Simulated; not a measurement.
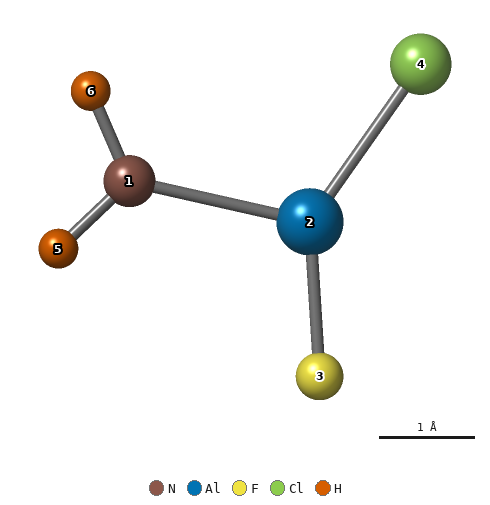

**Figure 1.** The input geometry (ball-and-stick view, seen on its broad side; atoms are numbered from 1 in the order of the input). Sticks mark near contacts. Bond lengths as drawn: Al–Cl 2.03 Å, Al–F 1.63 Å, Al–N 1.95 Å and H–N 1.03 Å.

## AlNH$_{2}$ClF (charge +1): single-point calculation

The run: single-point calculation of AlNH$_{2}$ClF, charge +1, multiplicity 2. Method and program: MP2/def2-TZVP, UHF.

The geometry was optimised with r2SCAN/def2-SVP.

The input:
```yaml
crystal:
  periodic: [false, false, false]
  atoms:
    - {symbol: "N", position_ang: [-0.115080, 0.966061, -0.032791]}
    - {symbol: Al, position_ang: [0.179214, -0.957336, 0.095894]}
    - {symbol: F, position_ang: [1.090384, -1.188889, 1.428424]}
    - {symbol: Cl, position_ang: [-0.715364, -1.984960, -1.412731]}
    - {symbol: H, position_ang: [0.258171, 1.652494, 0.644643]}
    - {symbol: H, position_ang: [-0.655225, 1.448729, -0.769539]}
basis:
  gaussian:
    orbitals: def2-TZVP
magnetization:
  spin_polarized: true
  initial_magnetization: 1
total_charge: 1
correlation:
  method: mp2
  frozen_orbitals: {Al: 5, Cl: 5, F: 1, H: 0, "N": 1}
```

Machine: 1 thread of Arm Neoverse V1, 112 GiB of memory available, shared host.

Launched with:
```bash
dft run molecule.yaml --threads 1 --pin off --max-ram 3480MiB --events-out events.jsonl --progress --plain --runs-dir runs
```

Output:
```
Functional definition: HF
  name "HF"
  exchange = exact_x
  correlation = 0
945 factors; integrals over basis functions are off by at most 1.0e-3 eV
mean field evaluation 1: about -23299.7906 eV, gradient 3.9e1 eV
mean field evaluation 2: about -23299.8023 eV, gradient 3.9e1 eV
mean field evaluation 4: about -23305.0496 eV, gradient 2.7e0 eV
mean field evaluation 8: about -23305.1299 eV, gradient 1.8e-1 eV
mean field -23305.13056661 eV, -856.4477515380 hartree, gradient 2.5e-6 eV, S^2 0.760057; 0 other end points of the search recorded, 0 dependent functions left out
12 core orbitals not correlated: weight in the atoms' cores, before any rotation towards them, 1.000 or more for the frozen orbitals, at most 0.000 for the correlated occupied ones
reference -23305.13056661 eV, -856.4477515380 hartree; 12, 11 occupied and 124, 125 virtual orbitals, 945 factors
second order -17.98237683 eV of doubles, -0.00000000 eV of singles
Total energy: -23323.11294344 eV, -857.1085916977 hartree
```

Summary:

- outcome: converged
- total energy: −857.108592 hartree
- SCF energy: −856.447752 hartree
- MP2 energy: −857.108592 hartree
- correlation energy: −0.660840 hartree
- basis functions: 148
- ⟨S²⟩: 0.760
- SCF solution under orbital rotations: stable
- wall time: 5.1 s
- peak memory: 0.29 GiB
